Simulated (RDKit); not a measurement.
**Run report: CH$_{6}$BNSi, geometry relaxation**

System: CH$_{6}$BNSi.
Method: UFF (RDKit 2026.09.1).

The geometry comes from this level: GFN2-xTB.

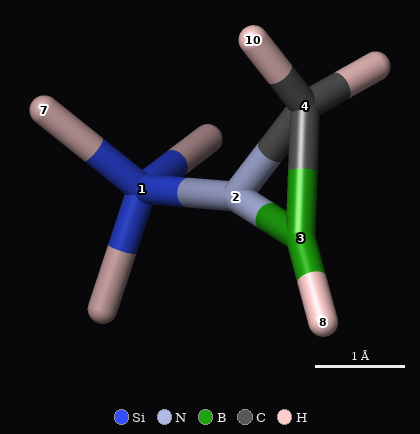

*The structure as given in the input (stick view, seen at a tilt; atoms are numbered from 1 in the order of the input).*

## The input (ff.py)
```python
# UFF minimise with RDKit
import json
import numpy as np
from rdkit import Chem
from rdkit.Chem import AllChem
from rdkit.Chem import rdDetermineBonds

m = Chem.MolFromXYZFile("mol.xyz")
rdDetermineBonds.DetermineBonds(m, charge=0)
print("perceived SMILES:", Chem.MolToSmiles(Chem.RemoveHs(m)))
symbols = [a.GetSymbol() for a in m.GetAtoms()]
start = m.GetConformer().GetPositions().copy()

ff = AllChem.UFFGetMoleculeForceField(m)
e0 = ff.CalcEnergy()
print(f"start   E = {e0:.5f} kcal/mol")
path, flag, n = [], 1, 0
while flag and n < 2000:
    flag = ff.Minimize(maxIts=50, forceTol=0.0001)
    n += 50
    path.append((n, ff.CalcEnergy(), m.GetConformer().GetPositions().tolist()))
    print(f"{n:5d}   E = {path[-1][1]:.5f} kcal/mol")
print("converged" if flag == 0 else "iteration limit reached")
final = m.GetConformer().GetPositions()
for a, p in zip(symbols, final):
    print(f"{a:<2} {p[0]:11.5f} {p[1]:11.5f} {p[2]:11.5f}")
print(f"energy gained {e0 - path[-1][1]:.4f} kcal/mol")
json.dump(dict(symbols=symbols, start=start.tolist(), start_energy=e0, energy=path[-1][1], final=final.tolist(), path=path, success=flag == 0), open("results.json", "w"))
```

## File mol.xyz
```
10

Si     0.297580     1.474260     0.380300
N     -0.211780    -0.156480     0.209510
B     -0.814030    -1.361580     0.423690
C      0.097900    -1.195640    -0.796820
H     -0.081670     2.195620    -0.839530
H     -0.380800     1.994050     1.565400
H      1.757720     1.483580     0.527280
H     -1.521220    -1.916850     1.141340
H     -0.277500    -0.992420    -1.796290
H      1.133790    -1.524540    -0.814890
```

Hardware: 1 thread of Intel Xeon (Sapphire Rapids), 64 GiB of memory available, shared host.

Launched with:
```bash
python ff.py
```

## What the program printed
```
perceived SMILES: [SiH3]N1BC1
start   E = 272.54582 kcal/mol
   50   E = 174.21495 kcal/mol
  100   E = 174.21468 kcal/mol
converged
Si     0.68594     1.08534     0.56564
N     -0.85061     0.22725     0.18108
B     -0.55822    -1.30940     0.34394
C     -0.74566    -0.55649    -1.00950
H      0.69326     2.38987    -0.11233
H      0.77142     1.29985     2.01779
H      1.86138     0.31418     0.12527
H     -0.31098    -2.26337     0.99458
H     -1.72699    -0.74563    -1.49075
H      0.18046    -0.44161    -1.61573
energy gained 98.3311 kcal/mol
```

## Trajectory as extended XYZ (Å, eV, eV/Å), 2 frames, from step=50 to step=100
```
10
Properties=species:S:1:pos:R:3 step=50 energy=7.55467
Si    0.6859    1.0863    0.5641
N    -0.8510    0.2293    0.1777
B    -0.5612   -1.3072    0.3463
C    -0.7439   -0.5584   -1.0101
H     0.6897    2.3960   -0.1037
H     0.7756    1.2893    2.0176
H     1.8610    0.3198    0.1148
H    -0.3164   -2.2593    1.0004
H    -1.7241   -0.7482   -1.4931
H     0.1843   -0.4475   -1.6139
10
Properties=species:S:1:pos:R:3 step=100 energy=7.55466
Si    0.6859    1.0853    0.5656
N    -0.8506    0.2273    0.1811
B    -0.5582   -1.3094    0.3439
C    -0.7457   -0.5565   -1.0095
H     0.6933    2.3899   -0.1123
H     0.7714    1.2998    2.0178
H     1.8614    0.3142    0.1253
H    -0.3110   -2.2634    0.9946
H    -1.7270   -0.7456   -1.4908
H     0.1805   -0.4416   -1.6157
```

## Key numbers

```tsv
quantity	value
outcome	converged
total energy	0.277629 hartree
peak memory	0.074 GiB
```

Timing: the RDKit run behind this (10 atoms in its input) took 0.18 s of wall time on one thread of Intel Xeon Platinum 8488C (Sapphire Rapids). The machine was shared with other jobs.
